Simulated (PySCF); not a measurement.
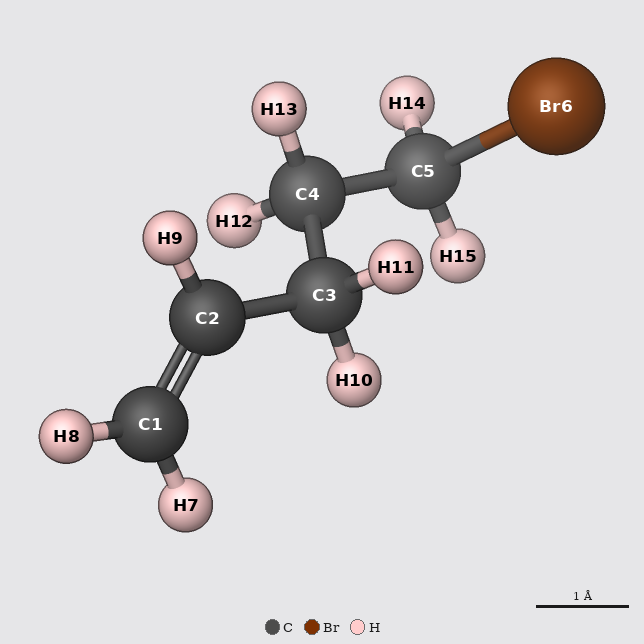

The view is orthographic, and the bar gives the scale. The computed structure is the end point of a GFN2-xTB optimisation. No frequency run is at hand to confirm it as a minimum.

Give an XYZ file in the frame of the picture: x to the right, y up, z towards the viewer, origin at the mean of the atomic positions.

```xyz
15
C5H9Br
C   -1.64  -1.70   1.23
C   -1.02  -0.54   1.16
C    0.25  -0.29   0.41
C    0.07   0.81  -0.64
C    1.32   1.05  -1.45
Br   2.78   1.76  -0.35
H   -1.26  -2.57   0.73
H   -2.56  -1.83   1.78
H   -1.43   0.33   1.67
H    0.57  -1.22  -0.07
H    1.03   0.01   1.12
H   -0.73   0.52  -1.33
H   -0.24   1.73  -0.14
H    1.15   1.80  -2.23
H    1.70   0.13  -1.89
```

Timing: the TDDFT CAM-B3LYP/def2-SVPD run behind this (15 atoms in its input) took 52 s (wall time) on one thread (processor not recorded).
